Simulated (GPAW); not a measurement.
# Geometry relaxation of AlH2S2 (part 1 of 5)

AlH2S2, multiplicity 2, SMILES [SH][Al][SH], computed with OLYP/plane waves, UKS, dispersion D3(BJ), scalar-relativistic datasets (GPAW 26.7.0).

The atoms were displaced at random from an optimised geometry.

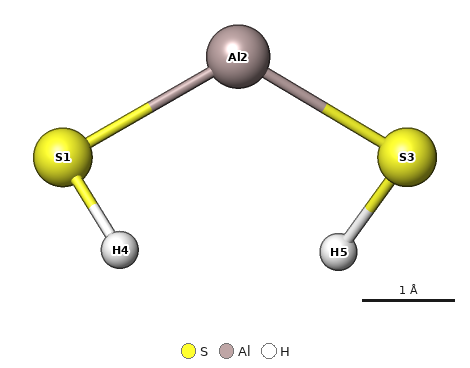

Figure 1. The structure as given in the input (ball-and-stick view, seen at a tilt; atoms are numbered from 1 in the order of the input). Sticks mark near contacts. Bond lengths as drawn: Al–S 2.19 to 2.26 Å and H–S 1.36 to 1.45 Å.

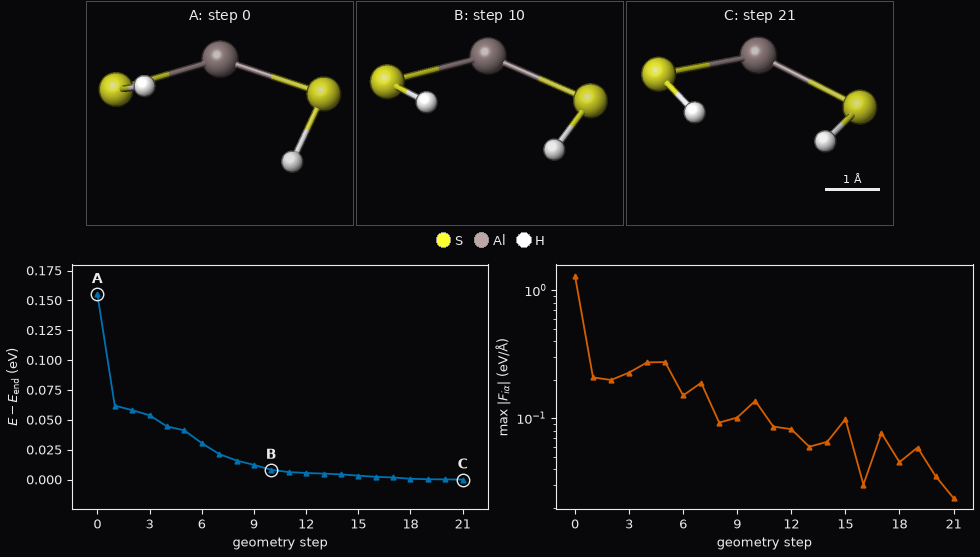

Figure 2. Frames of the relaxation (ball-and-stick view, seen at a tilt) above the curves, on which the letters mark them (steps are counted from 0).

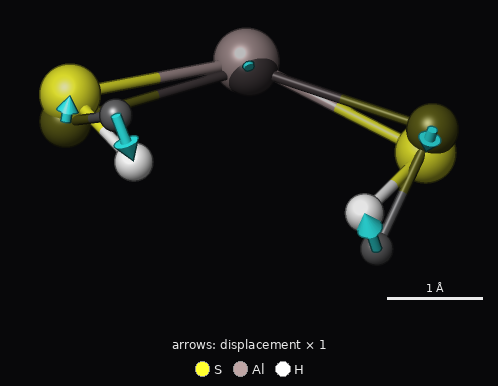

Figure 3. Start (faint) and end (solid) with the displacements as teal arrows, at true length (ball-and-stick view, seen at a tilt). The two geometries are laid on each other by the best rigid fit. After 21 geometry steps the energy has fallen by 0.155 eV. Largest force component: 1.3 eV/Å at the start, 0.024 eV/Å at the end. The atom that moves furthest after the best rigid fit is H4 (0.57 Å). Largest moves by element: H 0.57 Å, S 0.33 Å, Al 0.10 Å. Among the contacts that change: S3–H5 1.452 → 1.360 Å, S1–Al2 2.262 → 2.224 Å, Al2–S3 2.192 → 2.224 Å. Among the angles that change: S1–Al2–S3 120.6° → 118.6°. (Atoms are counted from 1 in the order of the input.)

The input that produced these results follows, with the program's output.

**Input file (relax.py)**
```python
from ase import Atoms
from ase.calculators.mixing import SumCalculator
from ase.io import write
from ase.optimize import BFGSLineSearch
from dftd3.ase import DFTD3
from gpaw import GPAW, PW, setup_paths
from gpaw.atom.configurations import parameters
from gpaw.atom.generator import Generator

# Atomic positions
mol = Atoms('SAlSHH',
    positions=[[ -1.827665,  -0.236597,  -0.386127],
               [ -0.242384,   1.256092,   0.224986],
               [  1.832839,   0.617968,   0.528288],
               [ -1.281625,  -1.258313,   0.326979],
               [  1.712641,  -0.334715,  -0.560529]])
mol.set_cell([14.0, 14.0, 14.0])
mol.center()
mol.set_initial_magnetic_moments([1.0, 0.0, 0.0, 0.0, 0.0])

# Generate the setups first
for symbol in ['Al', 'H', 'S']:
    Generator(symbol, xcname='GGA_X_OPTX+GGA_C_LYP', scalarrel=True, nofiles=True, txt=None).run(**parameters[symbol])
setup_paths.insert(0, '.')

# Calculator
gpaw_calc = GPAW(mode=PW(200),
                 xc='GGA_X_OPTX+GGA_C_LYP',
                 occupations={'name': 'fermi-dirac', 'width': 0.0, 'fixmagmom': True},
                 nbands=-10,
                 convergence={'density': 1e-06},
                 maxiter=60,
                 symmetry='off',
                 txt='-')
mol.calc = SumCalculator([DFTD3(method='OLYP', damping='d3bj'), gpaw_calc])

opt = BFGSLineSearch(mol, trajectory='mol.traj')
converged = opt.run(fmax=0.03, steps=100)
print('Converged:', converged)
print(f'Final energy: {mol.get_potential_energy():.5f} eV')
print(f'r(S2-Al1)               {mol.get_distance(2, 1):.4f} Ang')
print(f'r(H4-S2)                {mol.get_distance(4, 2):.4f} Ang')
write('relaxed.xyz', mol)
```

Launched with:
```bash
OMP_NUM_THREADS=1 python relax.py
```

**The program's output**
```
__  _  _
 | _ |_)|_||  |
 |__||  | ||/\| - 26.7.0

units:  Angstrom and eV
cores:  1
OpenMP: False

Versions:
  Python: 3.12.14
  ASE:    3.29.0
  Numpy:  2.5.5
  Scipy:  1.18.1
  Libxc:  7.0.0

        _gpaw.cpython-312-aarch64-linux-gnu.so

Input parameters:
  mode=PW(ecut=200.0),
  convergence={'density': 1e-06},
  maxiter=60,
  nbands=-10,
  occupations=Occupations(name='fermi-dirac', width=0.0, fixmagmom=True),
  symmetry=Symmetry(point_group=False, time_reversal=False),
  xc=XC(name='GGA_X_OPTX+GGA_C_LYP')

Diagonalizing LCAO Hamiltonian
Converting LCAO to pw mode
          .---------------------------------.
         /|                                 |
        / |                                 |
       /  |                                 |
      /   |                                 |
     /    |                                 |
    /     |                                 |
   /      |                                 |
  /       |                                 |
 *        |                                 |
 |        |                                 |
 |        |                                 |
 |        |            Al  S                |
 |        |        H                        |
 |        |       S       H                 |
 |        |                                 |
 |        |                                 |
 |        .---------------------------------.
 |       /                                 /
 |      /                                 /
 |     /                                 /
 |    /                                 /
 |   /                                 /
 |  /                                 /
 | /                                 /
 |/                                 /
 *---------------------------------*

Atoms  # Å, Bohr magnetons
|   | symbol |        x |        y |        z |    initial magnetic moments |
|---|--------|----------|----------|----------|-----------------------------|
| 0 |      S | 5.169748 | 6.764514 | 6.629994 | ( 0.0000,  0.0000,  1.0000) |
| 1 |     Al | 6.755029 | 8.257203 | 7.241107 | ( 0.0000,  0.0000,  0.0000) |
| 2 |      S | 8.830252 | 7.619079 | 7.544409 | ( 0.0000,  0.0000,  0.0000) |
| 3 |      H | 5.715788 | 5.742797 | 7.343100 | ( 0.0000,  0.0000,  0.0000) |
| 4 |      H | 8.710054 | 6.666396 | 6.455592 | ( 0.0000,  0.0000,  0.0000) |

Unit cell  # Å
| periodic |         x |         y |         z |   lengths |    angles |
|----------|-----------|-----------|-----------|-----------|-----------|
|       no | 14.000000 |  0.000000 |  0.000000 | 14.000000 | 90.000000 |
|       no |  0.000000 | 14.000000 |  0.000000 | 14.000000 | 90.000000 |
|       no |  0.000000 |  0.000000 | 14.000000 | 14.000000 | 90.000000 |

Number of symmetries: 1
Symmetry operations  # r_c * U_cc + t_c -> r_c
|   | kind |            matrix            |
|---|------|------------------------------|
| 0 |  E   |  1, 0, 0,  0, 1, 0,  0, 0, 1 |

BZ-sampling:
  Number of BZ points: 1
  Number of IBZ points: 1

  Monkhorst-Pack size: [1, 1, 1]
  Monkhorst-Pack shift: [0, 0, 0]

K-points  # in reciprocal-cell coordinates
|   |                                coordinates |     weight |
|---|--------------------------------------------|------------|
| 0 | (  0.00000000,   0.00000000,   0.00000000) | 1.00000000 |

Plane wave coefficients: 8779
Cutoff: 200.0 eV

Spin-components: 2 (collinear spins)
Bands:           19
Projectors:      21
Spin-degeneracy: 1
Datatype:        float64

  Storage: CPU
  Wave functions: 5_337_632 bytes (5_337_632 per core)
  Projectors: 3_792_528 bytes (3_792_528 per core)

Parallelization:
  kpt:    1
  domain: 1
  band:   1

Density:
  Valence electrons: 17.0
  Components: 2
  Grid points: [48 48 48]
  Charge: 0.0  # |e|

Potential:
  Grid points: [48 48 48]

species:
  S:
    name:    Sulfur
    Z:       16.0
    valence: 6
    core:    10
    charge:  0.0  # [|e|]
    file:    S.GGA_X_OPTX+GGA_C_LYP
    compensation charges:
      type: gauss
      rc: 0.24  # [Å]
      lmax: 2
    cutoffs:
      filter: 1.77  # [Å]
      core: 1.62  # [Å]
    projectors
    | kind |    occ | energy [eV] | rcut [Å] |
    |------|--------|-------------|----------|
    |   3s |  2.000 |     -17.189 |    0.974 |
    |   3p |  4.000 |      -6.908 |    0.979 |
    |    s |        |      10.022 |    0.974 |
    |    p |        |      20.303 |    0.979 |
    |    d |        |       0.000 |    0.900 |

    Using partial waves for S as LCAO basis

  Al:
    name:    Aluminium
    Z:       13.0
    valence: 3
    core:    10
    charge:  0.0  # [|e|]
    file:    Al.GGA_X_OPTX+GGA_C_LYP
    compensation charges:
      type: gauss
      rc: 0.34  # [Å]
      lmax: 2
    cutoffs:
      filter: 1.91  # [Å]
      core: 2.36  # [Å]
    projectors
    | kind |    occ | energy [eV] | rcut [Å] |
    |------|--------|-------------|----------|
    |   3s |  2.000 |      -7.575 |    1.085 |
    |   3p |  1.000 |      -2.568 |    1.085 |
    |    s |        |      19.636 |    1.085 |
    |    p |        |      24.644 |    1.085 |
    |    d |        |       0.000 |    1.085 |

    Using partial waves for Al as LCAO basis

  H:
    name:    Hydrogen
    Z:       1.0
    valence: 1
    core:    0
    charge:  0.0  # [|e|]
    file:    H.GGA_X_OPTX+GGA_C_LYP
    compensation charges:
      type: gauss
      rc: 0.15  # [Å]
      lmax: 2
    cutoffs:
      filter: 0.85  # [Å]
      core: 0.53  # [Å]
    projectors
    | kind |    occ | energy [eV] | rcut [Å] |
    |------|--------|-------------|----------|
    |   1s |  1.000 |      -6.487 |    0.476 |
    |    s |        |      20.724 |    0.476 |
    |    p |        |       0.000 |    0.476 |

    Using partial waves for H as LCAO basis

Reference energy: -28357.889998  # eV

eigensolver:
  PPCG
  Converge bands: occupied
  niter=2

density mixing:
  MSR1-Mixer
  Pratt-step length: 0.05
  Maximum mixing coefficient: 0.75
  Old densities: 10
  SVD Regularization: 0.005
  Good broyden scale: 1.0
  Trust region scale: 1.0
  Backstep threshold: 4.0
  History deletion threshold: 6.0
  Fourier metric: weight=20.0, sigma=0.015

occupation numbers:
  Fixed magnetic moment: 1.000
  # Zero width

poisson solver:
  ecut: 1600.0  # eV

xc functional:
  name: GGA_X_OPTX+GGA_C_LYP with 2 nearest neighbor stencil

Initialization done in: 1.098 s

convergence criteria:
- Maximum integral of absolute [dens]ity change: 1e-06 electrons / valence electron
- Maximum [total energy] change in last 3 cyles: 0.0005 eV / valence electron
- Maximum integral of absolute [eigenst]ate change: 4e-08 eV^2 / valence electron
maximum number of iterations: 60

SCF iterations
|iter     |     time |      energy | eigst |  dens |  magmom |
|---------|----------|-------------|-------|-------|---------|
|iter:   1| 00:00:02 |  -17.393147 | +0.11 |       |  +1.0035|
|iter:   2| 00:00:03 |  -17.335231 | -1.53 | -0.61 |  +1.0033|
|iter:   3| 00:00:05 |  -17.263671 | -1.14 | -0.64 |  +1.0010|
|iter:   4| 00:00:06 |  -17.195655 | -1.70 | -1.07 |  +1.0005|
|iter:   5| 00:00:07 |  -17.210728 | -2.97 | -1.39 |  +1.0002|
|iter:   6| 00:00:09 |  -17.218613 | -3.46 | -1.68 |  +1.0000|
|iter:   7| 00:00:10 |  -17.219228 | -4.50 | -2.27 |  +1.0000|
|iter:   8| 00:00:11 |  -17.219359c| -5.23 | -2.68 |  +1.0000|
|iter:   9| 00:00:13 |  -17.219373c| -6.08 | -3.19 |  +1.0000|
|iter:  10| 00:00:14 |  -17.219375c| -6.88 | -3.56 |  +1.0000|
|iter:  11| 00:00:15 |  -17.219376c| -7.54c| -3.93 |  +1.0000|
|iter:  12| 00:00:17 |  -17.219376c| -7.66c| -4.31 |  +1.0000|
|iter:  13| 00:00:18 |  -17.219376c| -8.23c| -4.90 |  +1.0000|
|iter:  14| 00:00:19 |  -17.219376c| -8.75c| -5.38 |  +1.0000|
|iter:  15| 00:00:20 |  -17.219376c| -9.23c| -5.82 |  +1.0000|
|iter:  16| 00:00:21 |  -17.219376c| -9.70c| -6.23c|  +1.0000|

Converged in 16 steps
SCF loop duration: 19.760 s (1.235 s/step)
Energy contributions relative to reference atoms: (reference = -28357.889998)

Energy contributions:
  Kinetic:          17.589121
  Coulomb:         -19.493587
  Zero:              0.330302
  External:          0.000000
  Xc:              -15.645212
  Entropy:           0.000000
  Spinorbit:         0.000000
  ----------------------------
  Free energy:     -17.219376
  Extrapolated:    -17.219376

dipole moment: (0.055649, 0.019916, 0.011739)  # |e|*Ang

Total magnetic moment: (0.000000, 0.000000, 1.000000)

Local magnetic moments
|        x |        y |        z |
|----------|----------|----------|
| 0.000000 | 0.000000 | 0.063721 |  # S    0
| 0.000000 | 0.000000 | 0.214286 |  # Al   1
| 0.000000 | 0.000000 | 0.062047 |  # S    2
| 0.000000 | 0.000000 | 0.001138 |  # H    3
| 0.000000 | 0.000000 | 0.001236 |  # H    4

Fermi levels: -2.664, -3.940
Eigenvalues  # (at kpt = [0.000, 0.000, 0.000])
| band index |      eig [eV] | occ [0-1] |      eig [eV] | occ [0-1] |
|------------|---------------|-----------|---------------|-----------|
|          0 |       -17.742 |     1.000 |       -17.621 |     1.000 |
|          1 |       -17.456 |     1.000 |       -17.338 |     1.000 |
|          2 |       -10.096 |     1.000 |        -9.901 |     1.000 |
|          3 |        -9.714 |     1.000 |        -9.648 |     1.000 |
|          4 |        -8.833 |     1.000 |        -8.660 |     1.000 |
|          5 |        -7.273 |     1.000 |        -7.114 |     1.000 |
|          6 |        -6.366 |     1.000 |        -6.279 |     1.000 |
|          7 |        -6.170 |     1.000 |        -6.084 |     1.000 |
|          8 |        -4.657 |     1.000 |        -3.224 |     0.000 |
|          9 |        -2.105 |     0.000 |        -1.493 |     0.000 |
|         10 |        -1.086 |     0.000 |        -0.992 |     0.000 |
|         11 |        -0.645 |     0.000 |        -0.544 |     0.000 |
|         12 |        -0.399 |     0.000 |        -0.281 |     0.000 |
|         13 |        -0.089 |     0.000 |         0.017 |     0.000 |
|         14 |         0.176 |     0.000 |         0.232 |     0.000 |
|         15 |         0.269 |     0.000 |         0.321 |     0.000 |
|        ... |               |           |               |           |
|         18 |         0.508 |     0.000 |         0.603 |     0.000 |

Gap: 1.119 eV
Transition (v -> c):
  (s=1, k=0, n=8, [0.00, 0.00, 0.00]) -> (s=0, k=0, n=9, [0.00, 0.00, 0.00])
No difference between direct/indirect transitions
vacuum-level: 0.246  # V

Forces  # eV/Ang
|        x |        y |        z |
|----------|----------|----------|
|  0.05136 |  0.18119 |  0.05718 |  # S    0
| -0.63462 | -0.03765 | -0.10373 |  # Al   1
|  0.36014 | -1.17923 | -1.20864 |  # S    2
|  0.07951 |  0.00606 | -0.03751 |  # H    3
|  0.14496 |  1.02791 |  1.29513 |  # H    4

Force computation time: 0.328  # s
                Step[ FC]     Time          Energy          fmax
BFGSLineSearch:    0[  0] 00:00:21      -17.820125       1.7382
          .---------------------------------.
         /|                                 |
        / |                                 |
       /  |                                 |
      /   |                                 |
     /    |                                 |
    /     |                                 |
   /      |                                 |
  /       |                                 |
 *        |                                 |
 |        |                                 |
 |        |                                 |
 |        |            Al  S                |
 |        |        H                        |
 |        |       S        H                |
 |        |                                 |
 |        |                                 |
 |        .---------------------------------.
 |       /                                 /
 |      /                                 /
 |     /                                 /
 |    /                                 /
 |   /                                 /
 |  /                                 /
 | /                                 /
 |/                                 /
 *---------------------------------*

Atoms  # Å, Bohr magnetons
|   | symbol |        x |        y |        z |    initial magnetic moments |
|---|--------|----------|----------|----------|-----------------------------|
| 0 |      S | 5.184143 | 6.784520 | 6.637522 | ( 0.0000,  0.0000,  0.0637) |
| 1 |     Al | 6.692550 | 8.248407 | 7.229966 | ( 0.0000,  0.0000,  0.2143) |
| 2 |      S | 8.857426 | 7.498954 | 7.421756 | ( 0.0000,  0.0000,  0.0620) |
| 3 |      H | 5.726741 | 5.747282 | 7.339165 | ( 0.0000,  0.0000,  0.0011) |
| 4 |      H | 8.720146 | 6.770654 | 6.586034 | ( 0.0000,  0.0000,  0.0012) |
```

Run time: the GPAW run behind this (5 atoms in its input) took 9.1 min on one thread of Arm Neoverse V1. The host was shared, so the time is rough.
